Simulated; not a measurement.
ClHOSi (SMILES O[Si]Cl)

Input

```
crystal:
  periodic: [false, false, false]
  atoms:
    - {symbol: Cl, position_ang: [-1.362757, 3.245234, 0.285393]}
    - {symbol: O, position_ang: [-2.016866, 0.455894, -0.514944]}
    - {symbol: Si, position_ang: [-1.647379, 1.865504, -1.350359]}
    - {symbol: H, position_ang: [-2.040188, 0.484524, 0.464936]}
basis:
  gaussian:
    orbitals: def2-TZVPD
hamiltonian:
  xc: pbe0
output: {forces: true, orbitals: {seedname: orbitals}}
```

Launched as:

```sh
dft run input.yaml --threads 1 --pin off --max-ram 2610MiB --events-out events.jsonl --progress --plain --runs-dir runs
```

Geometry: BLYP-D3(BJ)/def2-SVP.

Level of theory: isolated molecule in a Gaussian basis; Kohn-Sham density functional theory, functional PBE0.

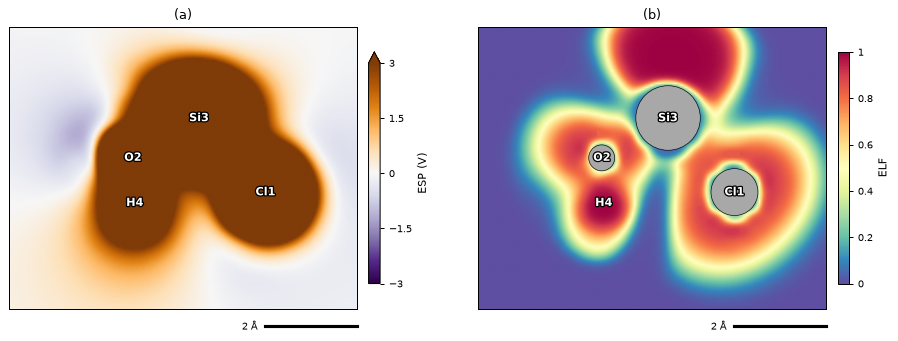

Figure 1. (a) molecular electrostatic potential; (b) electron localisation function on the molecular plane. Grey discs cover the atomic cores in the ELF map.

### Interpret the plot.

Atoms in the plane: Cl, O, Si and H. Si–O (1.68 Å): the ELF peaks at about 0.90 between the atoms, as expected for a shared but strongly polarised pair. Si–Cl (2.16 Å): the ELF peaks at about 0.85 between the atoms; a polar covalent bond. O–H (0.98 Å): the ELF climbs to about 1 towards the hydrogen, as it does in any bond to H; an ordinary covalent bond to hydrogen. The ELF also peaks beside Cl1, O2 and Si3, away from the bonds: lone-pair regions. In this plane, outside the dense part of the molecule, the potential is most negative (−1.2 V) near O2.

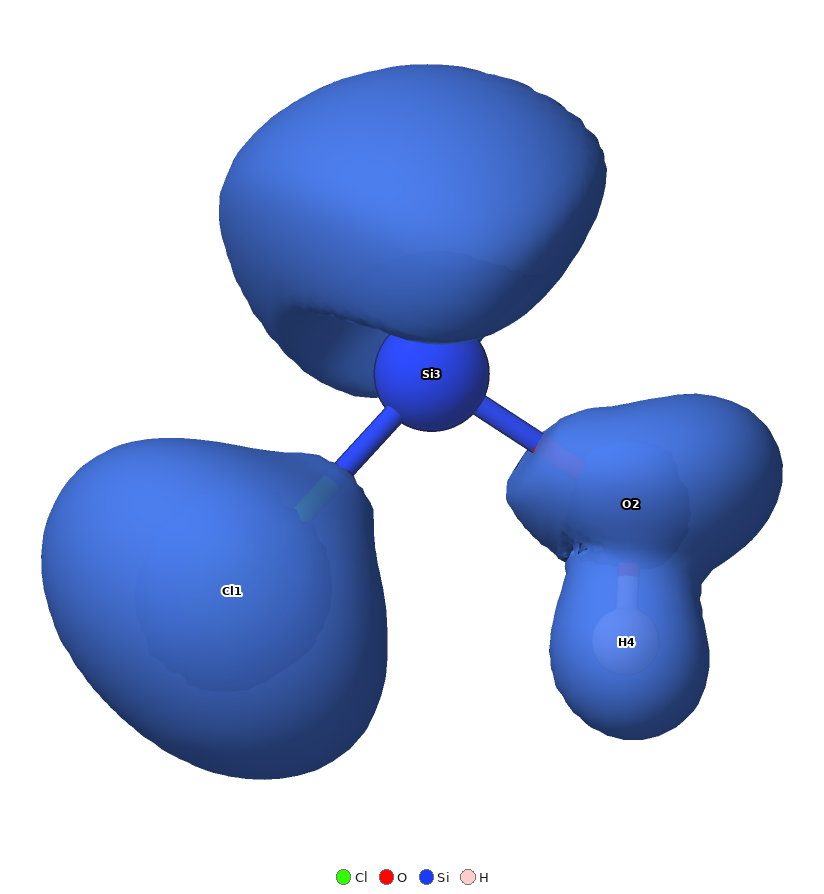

Figure 2. Isosurface of the electron localisation function at 0.75 (blue), seen at a tilt. Only the valence region is drawn (cores and ρ < 0.01 e/Å³ removed).

### Where are the electrons localised?

The surface consists of one region on Cl in which the atom's valence shell and bonds are merged, one lobe on Si, pointing away from the bonds (lone pairs) and one joined region spread over several atoms (H, O), in which their bonds and any lone pairs are merged.

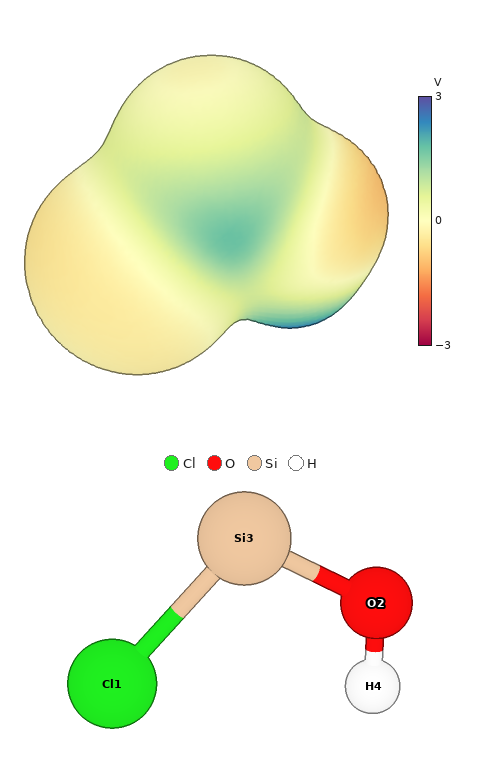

Figure 3. The electrostatic potential painted on the density surface at 0.002 e/bohr³, seen at a tilt; the colour scale runs from red (negative) to blue (positive). The bare structure is drawn below in the same view.

### Which sites attract a positive test charge, and which a negative one?

A positive charge is drawn to the negative regions and a negative charge to the positive ones. The most negative region (about −0.9 V, or −21 kcal/mol for a unit charge) lies over O2, the most positive (about +2.8 V, or +65 kcal/mol for a unit charge) over H4.

### How polar is the molecule by this calculation?

Its dipole moment is 0.74 D.

Run time: the run behind this (4 atoms in its input) took 7.5 s of wall time on one thread of AMD EPYC (Zen 3). The host was shared with other jobs. The program was a development build.
